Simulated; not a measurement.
# Is the response still linear at 0.3 V/Å? 1T-ZrSSe 5 layers, AA

The dipole of a slab grows in proportion to a weak field along its normal. Does the weak-field slope carry to a strong field?

Set-up. Plane waves with PAW datasets (the program's set soft_2), PBE-D3(BJ); atoms held at their relaxed places, 18 Å of vacuum, dipole correction, cell area 11.78 Å², 12×12 k-points, smearing 0.02585 eV. Without field the slab has a gap of 0.45 eV.

```tsv
run	field (V/Å)	dipole (e·Å)
run 1	−0.10	−0.16454
run 2	0.00	0.00236
run 3	0.10	0.16832
run 4	0.30	?
```

**Question.** What value belongs in the row marked “?”, and how far can the other rows tell?

A least-squares line through the 3 rows shown has slope 1.664300 and intercept 0.002047; no row lies more than 0.00031 e·Å off it. A perfect conductor with that slope would be 180.95 × 1.66430 / 11.78 = 25.56 Å thick. At 0.30 it gives 1.664300 × 0.30 + 0.002047 = 0.50134 e·Å, beyond the rows fitted. Rounding and scatter of the rows alone allow about ±0.00094 e·Å there.

The run itself gives 0.52402 e·Å: a miss of +0.02268 e·Å. That is 4.5 % of the induced dipole, a departure from the straight line; meanwhile the gap has gone from 0.45 eV to 0.07 eV.

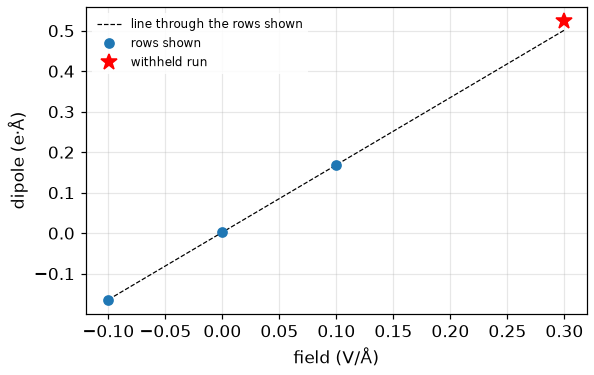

The fit and the withheld run.

**Limits.** Ions are held, so this is the electronic response. Of the series that stay linear within 1 %, this collection keeps about one in seven, and it keeps all that bend. With a small gap or none the response hangs on mesh and smearing, which were not varied here.

Measured cost of this study's runs, whether or not they are used above (PBE-D3(BJ), ZrSeS, 15 atoms, k-mesh 12×12×1, cutoff 420 eV), all on 4 threads of Arm Neoverse V2, shared host:

| run | runs | wall time |
| --- | --- | --- |
| cell relaxation | 1 | 19 min |
| SCF, bands and DOS | 1 | 95 s |
| SCF and bands | 4 | 92 s to 1.7 min each |

[Logs are printed without paths, hosts, clocks, repeated set-up lines and the standing remarks that a program may print on its own settings, such as how far it seeks lower states.]
